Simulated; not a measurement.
# C2H4FNSi: what the fields show

```xyz
9

F    -1.7694   -0.3130    1.5763
Si   -0.5933    0.4080    0.6731
C     1.1602   -0.2608    0.6383
N     1.1739   -0.4514   -0.6386
C    -0.2280   -0.2110   -1.0839
H    -0.7489    1.8814    0.8986
H     2.0673   -0.4075    1.2390
H    -0.6972   -1.1635   -1.3738
H    -0.2762    0.4716   -1.9463
```

These are results of an electronic-structure code, RKS PBE0/cc-pVDZ, not measurements.

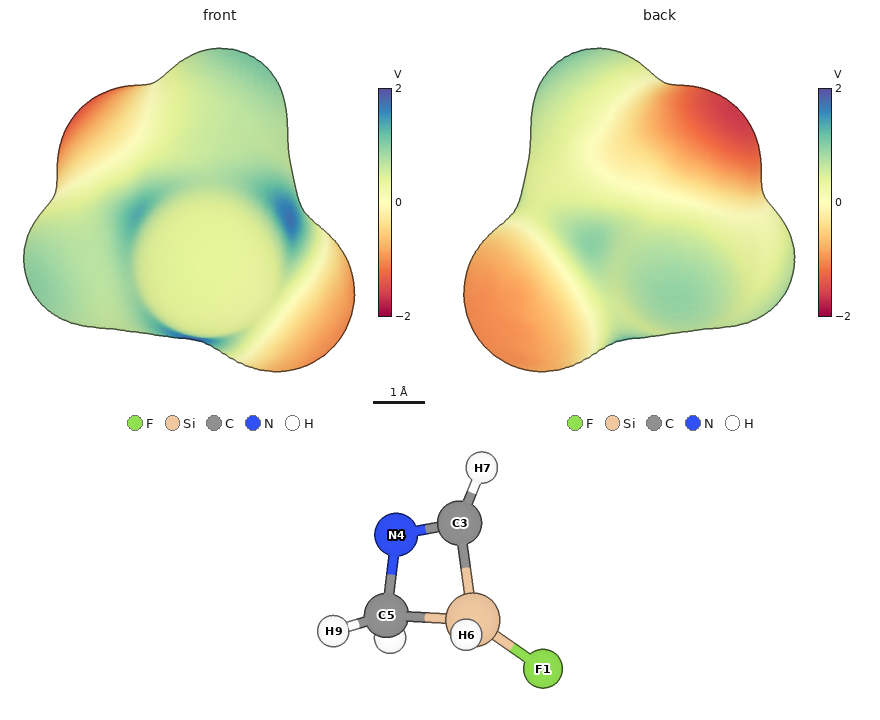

Figure 1. The electrostatic potential painted on the density surface at 0.002 e/bohr³, seen from the front and from behind; red is negative and blue positive. The bare structure is drawn below in the same view.

Question: Describe the electrostatic potential map.

Answer: The most negative region (about −1.6 V) lies over N4, the most positive (about +1.7 V) over Si2. N4 is a likely acceptor of a hydrogen bond.

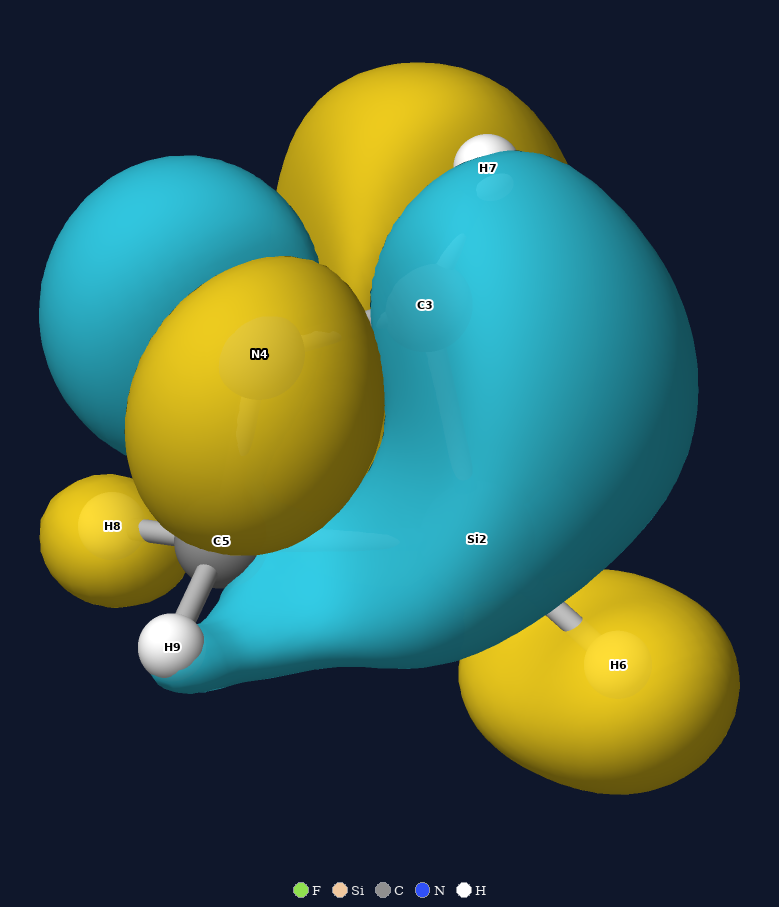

Figure 2. The LUMO at ±0.06 Å⁻³ᐟ² (yellow and cyan are the two phases), seen at an oblique angle.

Question: Describe this orbital and give its energy.

Answer: By Hirshfeld shares it lies mainly on N4 (about 35 %), C3 (about 30 %) and Si2 (about 15 %); π-antibonding (π*) across N4–C3. Its energy is −1.04 eV.

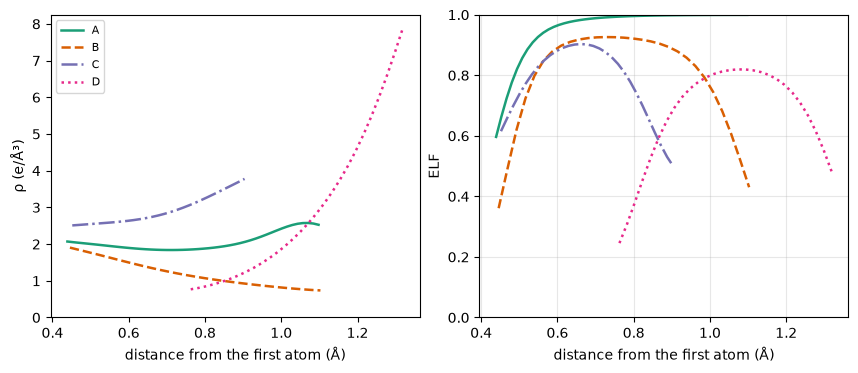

Figure 3. Total electron density and ELF along straight lines between neighbouring atoms. The curves leave out the atomic cores.

Question: Which curve belongs to which contact (C–H, C–N, C–Si and Si–F)? The first atom named is at distance zero.

Answer: Curve A: C–H (1.10 Å): ρ at the midpoint is about 1.9 e/Å³; the ELF climbs to about 1 towards the hydrogen, as it does in any bond to H; a covalent bond by its length. Curve B: C–Si (1.88 Å): the density is about 0.88 e/Å³ at the midpoint; the ELF peaks at about 0.95 between the atoms; a covalent bond. Curve C: C–N (1.29 Å): the density is about 2.7 e/Å³ at the midpoint; the ELF peaks at about 0.90 between the atoms: a covalent bond. Curve D: Si–F (1.65 Å): the density is about 0.91 e/Å³ at the midpoint; the ELF peaks at about 0.80 in the valence shell of F, 0.6 Å from its nucleus, and is about 0.45 at the midpoint.

Run time: the PBE0/cc-pVDZ relaxation behind this (9 atoms in its input) took 23 s of wall time on 2 threads of Intel Xeon Platinum 8375C (Ice Lake), with a peak memory of 0.21 GiB. Launch command: `dft run input.yaml --threads 2 --pin off --max-ram 3072MiB --backend cpu --events-out ev --progress --plain --runs-dir out`. The host was shared, and the program was a development build.
